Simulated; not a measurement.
# TiTe2 (1H sheet): Hubbard U and Hund's J by constrained RPA, part 2 of 2

How strongly is the local Coulomb interaction screened in TiTe2 (1H sheet)?

Non-magnetic PBE, then constrained RPA, plane waves, PAW.

So far. Step 2 (PBE bands and orbital weights): The gap is indirect, with the least direct gap 0.35 eV higher. Step 3 (Constrained RPA: Ti d, bands c1 to c5, 6×6×1 mesh …): On the Ti d shell, screening brings the on-site interaction from 11.3 eV down to U = 1.40 eV.

## (4) Constrained RPA: Ti d + anion p, bands v6 to c5, 6×6×1 mesh, medium accuracy

Level of this step: constrained RPA on PBE, plane waves, PAW.

input.yaml reads:

```yaml
crystal:
  lattice:
    - [-3.25615346, 1.87994108, 0.0]
    - [0.0, -3.75988216, 0.0]
    - [0.0, 0.0, 30.96994008]
  atoms:
    - { symbol: Ti, position: [0.0, 0.0, 0.3104064229] }
    - { symbol: Te, position: [0.3333333333, 0.6666666667, 0.3678844693] }
    - { symbol: Te, position: [0.3333333333, 0.6666666667, 0.2529283766] }
  periodic: [true, true, false]
kpoints:
  mp_grid: { grid: [6, 6, 1] }
hamiltonian:
  xc: pbe
scf:
  occupations: { method: gaussian, width: 0.08 }
  n_extra_bands: 19
  max_iter: 150
  lower_state_search: "off"
output:
  crpa:
    kmesh: [6, 6, 1]
    target_bands: [v6, c5]
    projections: [{ species: Ti, l: d, shell: 3 }, { species: Te, l: p, shell: 5 }]
  local_orbitals:
    kmesh: [12, 12, 1]
    orbitals: [{ species: Ti, l: d, shell: 3 }, { species: Te, l: p, shell: 5 }]
    window: { bands: [v6, c5] }
    seedname: lo
```

On the command line:

```bash
dft run input.yaml --threads 8 --pin off --max-ram 14745MiB --backend cpu --events-out ev --progress --plain --runs-dir out
```

Numbers of over 12 decimals in the logs are rounded to 6 here.

Output:

```text
[...]
Crystal: 3 atoms, lattice volume = 379.157 Å³
Basis set: ecut = 420 eV, 7447 PW (Γ)
Bands: 41, of which v1, the nominal top of the filled ones, is band 22 counted from 1 (21 counted from 0)
Symmetry: 12 space group operations
[...]
k-points: 7 of 36 (time reversal used)
[...]
SCF iter   1: F=—  HF=-16461.345118 eV  |F-HF|=—  |Δ(HF+E_count)|=         —  Δρ=3.55e-3  dr2=1.27e-1  ethr=1.77e-3  ⟨swp⟩=10.7  Hψ=1920  notcnv=0  defer=43
[...]
SCF iter   8: F=-16461.338275 eV  HF=-16461.338275 eV  |F-HF|=3.05e-8  |Δ(HF+E_count)|=   5.03e-8  Δρ=5.89e-6  dr2=8.45e-8  ethr=2.27e-10  ⟨swp⟩=19.3  Hψ=2573  notcnv=0
SCF 1 converged in 8 iterations: F = -16461.338275 eV  dr2 = 8.45e-8
[...]
cRPA screening: q 1/36
cRPA screening: q 2/36
cRPA screening: q 4/36 (q-point 3)
cRPA screening: q 6/36 (q-point 4)
cRPA screening: q 7/36
cRPA screening: q 11/36 (q-point 8)
cRPA screening: q 15/36 (q-point 9)
cRPA screening: q 19/36 (q-point 13)
cRPA screening: q 23/36 (q-point 14)
cRPA screening: q 27/36 (q-point 15)
cRPA screening: q 29/36 (q-point 18)
cRPA screening: q 31/36 (q-point 19)
cRPA screening: q 33/36 (q-point 20)
SCF converged after 8 iterations
Free energy (F): -16461.338275 eV
[...]
Internal energy: -16461.337320 eV  (E = F + TS)
E sigma→0 (E₀):  -16461.337798 eV
Entropy (-TS):   -0.000954 eV (-0.318 meV/atom)
Fermi energy:    -5.245819 eV
[...]
--- Band table (eV; the first three rows and the last of 7) ---
  k-point 0: bands = [... 18 lower, -6.0838, -6.0838, -5.3506, -5.3506, -4.4319, -2.5486, -2.5486, -2.4070, ... 15 higher]
  k-point 1: bands = [... 18 lower, -6.5163, -5.9729, -5.7307, -5.7248, -4.6055, -3.1811, -3.1241, -2.8815, ... 15 higher]
  k-point 2: bands = [... 18 lower, -7.9529, -6.3205, -5.9624, -5.7723, -5.0678, -3.5063, -3.4057, -2.7376, ... 15 higher]
  k-point 6: bands = [... 18 lower, -8.4375, -7.6747, -7.6348, -5.9801, -4.5021, -3.8238, -3.0563, -3.0012, ... 15 higher]
  the weakly bound empty levels are not read free of the cell's end (no_gap_told)
[...]
χ-basis size per q: N_G = 1334..1415
[...]
Each shell's averages of U are screened by what lies outside the whole window alone: parameters of one model of all the shells.
[...]
screened: U = 8.0153 eV, U' = 7.1460 eV, J = 0.4380 eV
      screened, to within: U = 2.5e-2 eV, U' = 2.5e-2 eV, J = 7.0e-4 eV
      bare: V = 15.9652 eV, V' = 14.8791 eV, J = 0.5425 eV
    Site 1, 5P, 3 of 3 p orbitals (Wannier functions 6, 7, 8; wannier90's mr 1, 2, 3):
      screened: U = 5.2678 eV, U' = 4.5849 eV, J = 0.3588 eV
      screened, to within: U = 1.6e-2 eV, U' = 1.6e-2 eV, J = 5.8e-4 eV
      bare: V = 9.6191 eV, V' = 8.5362 eV, J = 0.5675 eV
    Site 2, 5P, 3 of 3 p orbitals (Wannier functions 9, 10, 11; wannier90's mr 1, 2, 3):
      screened: U = 5.2678 eV, U' = 4.5849 eV, J = 0.3588 eV
      screened, to within: U = 1.6e-2 eV, U' = 1.6e-2 eV, J = 5.8e-4 eV
      bare: V = 9.6191 eV, V' = 8.5362 eV, J = 0.5675 eV
[...]
```

The job ended after 9.6 min (8 threads of Arm Neoverse V2, shared host; peak memory 3.8 GiB; 74 min of CPU time).

This step gave:

| Property | Result |
| --- | --- |
| U | 8.015 eV |
| U prime (inter-orbital) | 7.146 eV |
| J | 0.4380 eV |
| bare V | 15.97 eV |
| bare J | 0.5425 eV |
| stated bound on U | 0.02420 eV |
| U over bare V | 0.5020 |
| electrons in the window | 12 |
| head of the constrained inverse dielectric matrix | 0.7935 |
| least eigenvalue of the projection's overlap | 0.6580 |
| target functions | 11 |
| bands in the sums | 54 |
| r.m.s. miss of the model bands | 4.62e-4 eV |
| width of the target bands | 7.726 eV |
| weight of the projected orbitals in the window | 0.9455 |

On the Ti d shell, screening brings the on-site interaction from 16.0 eV down to U = 8.02 eV.

Kanamori averages over each shell's functions. Crpa shells, by row:

```csv
site,element,shell,orbitals,U (eV),U' (eV),J (eV),bare V (eV),bare V' (eV),bare J (eV),bound on U (eV)
1,Ti,3D,5,8.015,7.146,0.438,15.97,14.88,0.5425,0.0242
2,Te,5P,3,5.268,4.585,0.3588,9.619,8.536,0.5675,0.0158
3,Te,5P,3,5.268,4.585,0.3588,9.619,8.536,0.5675,0.0158
```

Projected local orbitals of the target window. Electronic bands along the path, in eV, zero at the Fermi level; v1 is the highest filled band, c1 the lowest empty one:

```csv
point,v4,v3,v2,v1,c1,c2,c3,c4
Γ,-0.84,-0.84,-0.10,-0.10,0.81,2.70,2.70,2.84
M,-2.61,-1.32,-0.70,-0.45,0.12,1.54,1.83,3.00
K,-3.19,-2.43,-2.39,-0.73,0.74,1.42,2.19,2.24
Γ,-0.84,-0.84,-0.10,-0.10,0.81,2.70,2.70,2.84
```

The same for Kohn-Sham, solved directly:

```csv
point,v4,v3,v2,v1,c1,c2,c3,c4
Γ,-0.84,-0.84,-0.10,-0.10,0.81,2.70,2.70,2.84
M,-2.61,-1.32,-0.70,-0.45,0.12,1.54,1.83,3.00
K,-3.19,-2.43,-2.39,-0.73,0.74,1.42,2.19,2.24
Γ,-0.84,-0.84,-0.10,-0.10,0.81,2.70,2.70,2.84
```

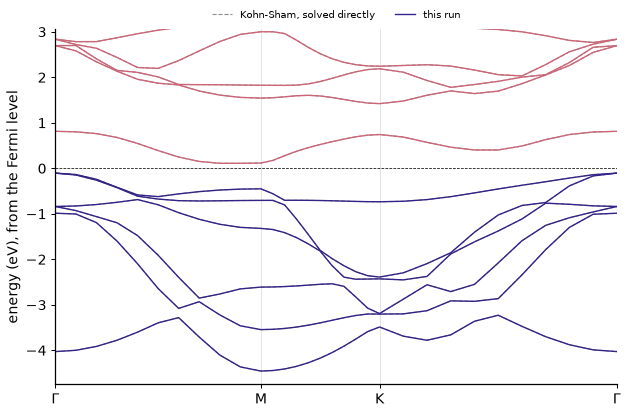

Electronic bands along the path; lines of filled and empty bands in two colours; dashed: Kohn-Sham, solved directly.

Onsite levels, by row:

```csv
orbital,level less Fermi level (eV)
Ti1 dz2,0.7484
Ti1 dxz,1.048
Ti1 dyz,1.048
Ti1 dx2-y2,0.6625
Ti1 dxy,0.6625
Te2 pz,-1.145
Te2 px,-1.058
Te2 py,-1.058
Te3 pz,-1.145
Te3 px,-1.058
Te3 py,-1.058
```

Largest distinct elements between sites. Hoppings, by row:

```csv
from,to,cell,distance (Å),t (eV)
Te2 pz,Te3 pz,0 0 0,3.56,1.264
Ti1 dxz,Te3 px,-1 -1 0,2.807,-0.9497
Te2 py,Te2 py,0 1 0,3.76,0.8826
Te3 px,Te3 px,1 0 0,3.76,0.6504
Te3 py,Ti1 dyz,0 0 0,2.807,-0.6313
Te3 py,Ti1 dxy,1 1 0,2.807,-0.6254
Ti1 dxz,Te2 pz,-1 -1 0,2.807,0.6106
Te3 px,Ti1 dyz,0 1 0,2.807,0.5515
Ti1 dx2-y2,Te2 px,0 0 0,2.807,0.5505
Te3 pz,Ti1 dyz,0 0 0,2.807,-0.5288
Te2 px,Te2 py,1 0 0,3.76,-0.4722
Te2 px,Te3 px,0 0 0,3.56,-0.424
```

## (5) The windows together

Times are wall times on 8 threads of Arm Neoverse V2, shared host, good to a factor of about two.

```csv
target,bands,functions,width (eV),bare V (eV),U (eV),U′ (eV),J (eV),U/V,time
Ti d,c1–c5,5,3.16,11.32,1.40,0.91,0.22,0.12,3.8 min
Ti d + anion p,v6–c5,11,7.73,15.97,8.02,7.15,0.44,0.50,9.6 min
```

## (6) What came out

```json
{"Ti d": "U 1.40 eV, U′ 0.91 eV, J 0.22 eV, bare V 11.3 eV", "Ti d + anion p": "U 8.02 eV, U′ 7.15 eV, J 0.44 eV, bare V 16.0 eV", "method": "constrained RPA on non-magnetic PBE, 6×6×1 mesh, static; search for lower states off"}
```

**Reading.** For Ti d, screening cuts the on-site interaction from 11.32 eV to 1.40 eV. U − 2J differs from U′ by +0.05 eV, so the Kanamori relation holds well. U is 0.44 times the width of the target bands. With the window Ti d + anion p U becomes 8.02 eV and the bare V 15.97 eV, so U/V goes from 0.12 to 0.50. The window Ti d is empty, so it holds no transition to leave out and its U is the fully screened RPA value. The parent state is non-magnetic and the interaction static (zero frequency); U depends on the window and the orbitals, so it belongs to this model alone. A window that holds the anion p bands defines a model with explicit ligands; its U belongs to that model and is not the U of DFT+U.

[Paths, hosts, dates, memory and timing lines, banners, echoed tables and standing remarks are left out of the program output.]

[Logs are printed without paths, hosts, clocks, repeated set-up lines and the standing remarks that a program may print on its own settings, such as how far it seeks lower states.]

[Runs of the session that timed out or met a known fault of the program may be left out.]

[Hosts, paths, dates, database ids (printed as entryN), source tags and the programs' standing remarks are cut or masked in the printed files.]
